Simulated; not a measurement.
# Geometry relaxation of BH$_{2}$F (part 1 of 2)

- system: BH$_{2}$F
- method: RKS PBE0-D4/6-31G*

The run did not end well. The input holds or restrains some coordinates. It belongs to a series of runs on one base structure; here: pulled along the bonds that form and break, towards end B.

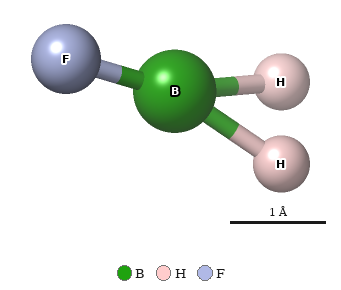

Figure 1. The input geometry (ball-and-stick view, seen at a tilt). Bond lengths as drawn: B–F 1.32 Å and B–H 1.39 Å.

## Input file
```yaml
crystal:
  periodic: [false, false, false]
  atoms:
    - { symbol: B, position_ang: [0.0, 0.0, 0.0] }
    - { symbol: H, position_ang: [0.869, 0.0, 1.0849] }
    - { symbol: H, position_ang: [1.374, 0.0, 0.2102] }
    - { symbol: F, position_ang: [-1.1431, 0.0, -0.66] }
basis:
  gaussian: { orbitals: "6-31G*" }
hamiltonian:
  xc: pbe0
  dispersion: d4
relax:
  f_tol: 0.15
  max_steps: 25
  restrain:
    - { distance: [1, 2], at: 0.66, k: 30.0 }
    - { distance: [0, 1], at: 2.39, k: 30.0 }
    - { distance: [0, 2], at: 2.39, k: 30.0 }
```

Hardware: 1 thread of Arm Neoverse V1, 24 GiB of memory available, shared host.

Run as:
```bash
dft run input.yaml --threads 1 --pin off --max-ram 2048MiB --backend cpu --events-out ev --progress --plain --runs-dir out
```

## What the program printed
```
The last accepted step is kept in [file] (removed where the run ends without a failure and the disk answers)
Engine: dft, aarch64-unknown-linux-gnu
Functional definition: PBE0
  parameter a = 0.25
  parameter kappa = 0.804
  parameter beta = 0.06672455060314922
  exchange = (1 - a)*pbe_x(kappa = kappa, mu = beta*pi^2/3) + a*exact_x
  correlation = pbe_c(beta = beta)
366 factors; integrals over basis functions are off by at most 5.5e-4 eV
mean field evaluation 1: about -3416.6673 eV, gradient 1.9e1 eV
mean field evaluation 2: about -3416.0642 eV, gradient 2.8e1 eV
mean field evaluation 4: about -3417.1921 eV, gradient 2.7e-1 eV
mean field evaluation 8: about -3417.1913 eV, gradient 7.5e-3 eV
mean field -3417.19131461 eV, -125.5794645563 hartree, gradient 3.0e-5 eV, S^2 0.000000; 0 other end points of the search recorded, 0 dependent functions left out
the calculation of the forces begins
reference -3417.19132766 eV, -125.5794650361 hartree; 8, 8 occupied and 26, 26 virtual orbitals, 366 factors
relax step   1: F+E_penalty+E_count = -3417.21206823 eV  Δ(F+E_penalty+E_count) = +0.000e0 eV  max|allowed force component| = 6.273e0 eV/Å  E_restraint = 31.83731695 eV  max|allowed force component, restraints' pulls added| = 4.220e1 eV/Å  Δτ_max = 0.0000 Å  (24 SCF iters, accepted)
  distance H 1 - H 2 = 1.0100 Å
  distance B 0 - H 1 = 1.3900 Å
  distance B 0 - H 2 = 1.3900 Å
these checks for a lower state are left out or cut short: starts, cluster_reference, orbital_swaps, neighbouring_geometries, increment
366 factors; integrals over basis functions are off by at most 5.8e-4 eV
mean field evaluation 16: about -3414.0347 eV, gradient 4.7e-1 eV
mean field -3414.03590162 eV, -125.4635052678 hartree, gradient 7.9e-5 eV, S^2 0.000000; 0 other end points of the search recorded, 0 dependent functions left out
[... from here on the field's lines of each further geometry are left out, up to the last ...]
relax step   2: F+E_penalty+E_count = -3414.06805427 eV  Δ(F+E_penalty+E_count) = +3.144e0 eV  max|allowed force component| = 1.201e1 eV/Å  E_restraint = 15.21489924 eV  max|allowed force component, restraints' pulls added| = 2.110e1 eV/Å  Δτ_max = 0.1996 Å  (30 SCF iters, accepted)
relax step   3: F+E_penalty+E_count = -3418.40550904 eV  Δ(F+E_penalty+E_count) = -4.337e0 eV  max|allowed force component| = 4.208e0 eV/Å  E_restraint = 3.84882917 eV  max|allowed force component, restraints' pulls added| = 1.478e1 eV/Å  Δτ_max = 0.1940 Å  (37 SCF iters, accepted)
relax step   4: F+E_penalty+E_count = -3418.79039868 eV  Δ(F+E_penalty+E_count) = -3.849e-1 eV  max|allowed force component| = 8.864e0 eV/Å  E_restraint = 0.03004936 eV  max|allowed force component, restraints' pulls added| = 8.864e0 eV/Å  Δτ_max = 0.1951 Å  (24 SCF iters, accepted)
relax step   5: F+E_penalty+E_count = -3419.65173498 eV  Δ(F+E_penalty+E_count) = -8.613e-1 eV  max|allowed force component| = 1.205e0 eV/Å  E_restraint = 0.05750007 eV  max|allowed force component, restraints' pulls added| = 1.147e0 eV/Å  Δτ_max = 0.1044 Å  (24 SCF iters, accepted)
relax step   6: F+E_penalty+E_count = -3419.65057544 eV  Δ(F+E_penalty+E_count) = +1.160e-3 eV  max|allowed force component| = 1.501e0 eV/Å  E_restraint = 0.04387307 eV  max|allowed force component, restraints' pulls added| = 3.777e-1 eV/Å  Δτ_max = 0.0106 Å  (23 SCF iters, accepted)
relax step   7: F+E_penalty+E_count = -3419.65221683 eV  Δ(F+E_penalty+E_count) = -1.641e-3 eV  max|allowed force component| = 1.529e0 eV/Å  E_restraint = 0.04227136 eV  max|allowed force component, restraints' pulls added| = 1.960e-1 eV/Å  Δτ_max = 0.0609 Å  (26 SCF iters, accepted)
relax step   8: F+E_penalty+E_count = -3419.65431480 eV  Δ(F+E_penalty+E_count) = -2.098e-3 eV  max|allowed force component| = 1.525e0 eV/Å  E_restraint = 0.04174864 eV  max|allowed force component, restraints' pulls added| = 1.638e-1 eV/Å  Δτ_max = 0.0249 Å  (21 SCF iters, accepted)
relax step   9: F+E_penalty+E_count = -3419.67869214 eV  Δ(F+E_penalty+E_count) = -2.438e-2 eV  max|allowed force component| = 1.509e0 eV/Å  E_restraint = 0.04359737 eV  max|allowed force component, restraints' pulls added| = 2.982e-1 eV/Å  Δτ_max = 0.1212 Å  (26 SCF iters, accepted)
relax step  10: F+E_penalty+E_count = -3419.69336085 eV  Δ(F+E_penalty+E_count) = -1.467e-2 eV  max|allowed force component| = 1.526e0 eV/Å  E_restraint = 0.04001247 eV  max|allowed force component, restraints' pulls added| = 4.419e-1 eV/Å  Δτ_max = 0.0646 Å  (24 SCF iters, accepted)
relax step  11: F+E_penalty+E_count = -3419.70270571 eV  Δ(F+E_penalty+E_count) = -9.345e-3 eV  max|allowed force component| = 1.532e0 eV/Å  E_restraint = 0.03812118 eV  max|allowed force component, restraints' pulls added| = 6.103e-1 eV/Å  Δτ_max = 0.0374 Å  (20 SCF iters, accepted)
relax step  12: F+E_penalty+E_count = -3419.70835463 eV  Δ(F+E_penalty+E_count) = -5.649e-3 eV  max|allowed force component| = 1.544e0 eV/Å  E_restraint = 0.03601768 eV  max|allowed force component, restraints' pulls added| = 6.239e-1 eV/Å  Δτ_max = 0.0229 Å  (20 SCF iters, accepted)
relax step  13: F+E_penalty+E_count = -3419.71978218 eV  Δ(F+E_penalty+E_count) = -1.143e-2 eV  max|allowed force component| = 1.542e0 eV/Å  E_restraint = 0.03564200 eV  max|allowed force component, restraints' pulls added| = 7.333e-1 eV/Å  Δτ_max = 0.0336 Å  (20 SCF iters, accepted)
relax step  14: F+E_penalty+E_count = -3419.72441255 eV  Δ(F+E_penalty+E_count) = -4.630e-3 eV  max|allowed force component| = 1.545e0 eV/Å  E_restraint = 0.03498552 eV  max|allowed force component, restraints' pulls added| = 7.857e-1 eV/Å  Δτ_max = 0.0158 Å  (21 SCF iters, accepted)
relax step  15: F+E_penalty+E_count = -3419.72729100 eV  Δ(F+E_penalty+E_count) = -2.878e-3 eV  max|allowed force component| = 1.551e0 eV/Å  E_restraint = 0.03467809 eV  max|allowed force component, restraints' pulls added| = 8.512e-1 eV/Å  Δτ_max = 0.0112 Å  (21 SCF iters, accepted)
relax step  16: F+E_penalty+E_count = -3419.72428908 eV  Δ(F+E_penalty+E_count) = +3.002e-3 eV  max|allowed force component| = 1.720e0 eV/Å  E_restraint = 0.02848769 eV  max|allowed force component, restraints' pulls added| = 9.584e-1 eV/Å  Δτ_max = 0.0220 Å  (20 SCF iters, accepted)
relax step  17: F+E_penalty+E_count = -3419.73032628 eV  Δ(F+E_penalty+E_count) = -6.037e-3 eV  max|allowed force component| = 1.686e0 eV/Å  E_restraint = 0.02979458 eV  max|allowed force component, restraints' pulls added| = 9.678e-1 eV/Å  Δτ_max = 0.0110 Å  (21 SCF iters, accepted)
relax step  18: F+E_penalty+E_count = -3419.74028688 eV  Δ(F+E_penalty+E_count) = -9.961e-3 eV  max|allowed force component| = 1.629e0 eV/Å  E_restraint = 0.03217244 eV  max|allowed force component, restraints' pulls added| = 9.599e-1 eV/Å  Δτ_max = 0.0165 Å  (20 SCF iters, accepted)
relax step  19: F+E_penalty+E_count = -3419.74894401 eV  Δ(F+E_penalty+E_count) = -8.657e-3 eV  max|allowed force component| = 1.593e0 eV/Å  E_restraint = 0.03335357 eV  max|allowed force component, restraints' pulls added| = 9.357e-1 eV/Å  Δτ_max = 0.0168 Å  (20 SCF iters, accepted)
relax step  20: F+E_penalty+E_count = -3419.75266542 eV  Δ(F+E_penalty+E_count) = -3.721e-3 eV  max|allowed force component| = 1.588e0 eV/Å  E_restraint = 0.03308254 eV  max|allowed force component, restraints' pulls added| = 9.639e-1 eV/Å  Δτ_max = 0.0120 Å  (21 SCF iters, accepted)
relax step  21: F+E_penalty+E_count = -3419.75508080 eV  Δ(F+E_penalty+E_count) = -2.415e-3 eV  max|allowed force component| = 1.592e0 eV/Å  E_restraint = 0.03270637 eV  max|allowed force component, restraints' pulls added| = 9.937e-1 eV/Å  Δτ_max = 0.0095 Å  (21 SCF iters, accepted)
relax step  22: F+E_penalty+E_count = -3419.75713345 eV  Δ(F+E_penalty+E_count) = -2.053e-3 eV  max|allowed force component| = 1.594e0 eV/Å  E_restraint = 0.03243789 eV  max|allowed force component, restraints' pulls added| = 1.010e0 eV/Å  Δτ_max = 0.0074 Å  (21 SCF iters, accepted)
relax step  23: F+E_penalty+E_count = -3419.75858262 eV  Δ(F+E_penalty+E_count) = -1.449e-3 eV  max|allowed force component| = 1.602e0 eV/Å  E_restraint = 0.03199268 eV  max|allowed force component, restraints' pulls added| = 1.029e0 eV/Å  Δτ_max = 0.0069 Å  (21 SCF iters, accepted)
the calculation of the forces begins
reference -3419.73808118 eV, -125.6730565017 hartree; 8, 8 occupied and 26, 26 virtual orbitals, 366 factors
relax step  24: F+E_penalty+E_count = -3419.75951441 eV  Δ(F+E_penalty+E_count) = -9.318e-4 eV  max|allowed force component| = 1.616e0 eV/Å  E_restraint = 0.03135457 eV  max|allowed force component, restraints' pulls added| = 1.050e0 eV/Å  Δτ_max = 0.0065 Å  (21 SCF iters, accepted)
  distance H 1 - H 2 = 0.7019 Å
  distance B 0 - H 1 = 2.4077 Å
  distance B 0 - H 2 = 2.3949 Å
these checks for a lower state are left out or cut short: starts, cluster_reference, orbital_swaps, neighbouring_geometries, increment
366 factors; integrals over basis functions are off by at most 1.1e-3 eV
mean field -3419.73855611 eV, -125.6730739549 hartree, gradient 4.8e-5 eV, S^2 0.000000; 0 other end points of the search recorded, 0 dependent functions left out
the calculation of the forces begins
reference -3419.73856947 eV, -125.6730744461 hartree; 8, 8 occupied and 26, 26 virtual orbitals, 366 factors
relax step  25: F+E_penalty+E_count = -3419.76001636 eV  Δ(F+E_penalty+E_count) = -5.019e-4 eV  max|allowed force component| = 1.635e0 eV/Å  E_restraint = 0.03059994 eV  max|allowed force component, restraints' pulls added| = 1.072e0 eV/Å  Δτ_max = 0.0060 Å  (22 SCF iters, accepted)
  distance H 1 - H 2 = 0.7013 Å
  distance B 0 - H 1 = 2.4076 Å
  distance B 0 - H 2 = 2.3944 Å
```

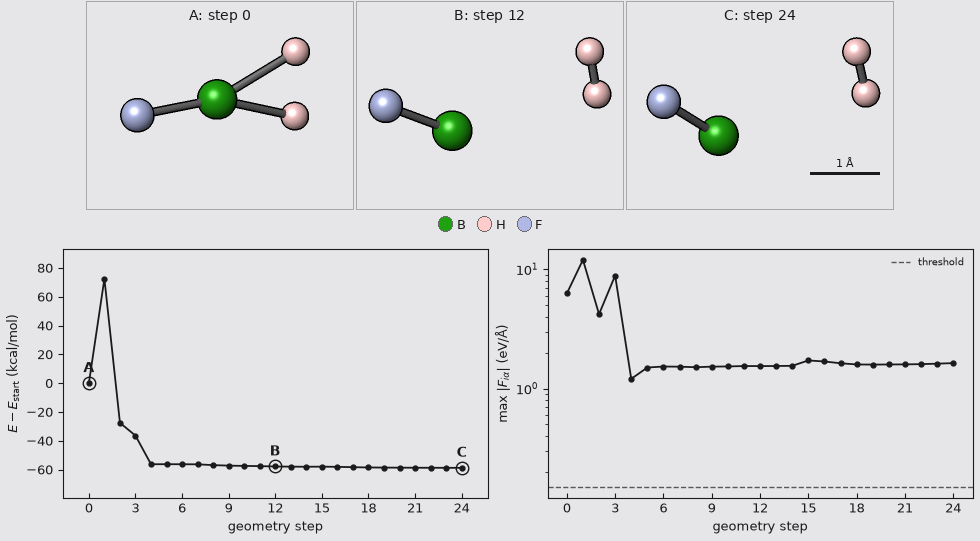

Figure 2. Frames of the restrained relaxation (ball-and-stick view, seen at a tilt) above the curves, on which the letters mark them (the first geometry is step 0 here and step 1 in the log).

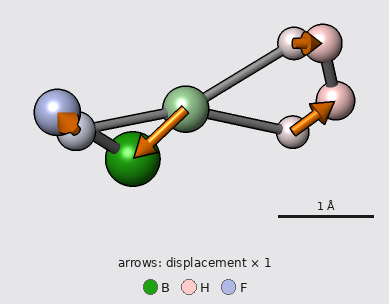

Figure 3. Start (faint) and end (solid) with the displacements as orange arrows, at true length (ball-and-stick view, seen at a tilt). The two geometries are laid on each other by the best rigid fit. The relaxation stopped without meeting its thresholds, so the last structure isn't shown to be converged. Over 24 geometry steps the energy falls by 58.8 kcal/mol. The largest force component goes from 6.3 to 1.6 eV/Å. B1 moves most after the best rigid fit: 0.77 Å. Largest moves by element: B 0.77 Å, H 0.57 Å, F 0.37 Å. Among the contacts that change: B1–H2 1.390 → 2.408 Å, B1–H3 1.390 → 2.394 Å, H2–H3 1.010 → 0.701 Å, B1–F4 1.320 → 1.254 Å. New bonds form: H2–H3 (1.01 → 0.70 Å). (Atoms are counted from 1 in the order of the input.)

The PBE0-D4/6-31G* relaxation behind this (4 atoms in its input) lasted 14 s of wall time on one thread of Arm Neoverse V1. The machine was shared, so the time is rough. The program was a development build.
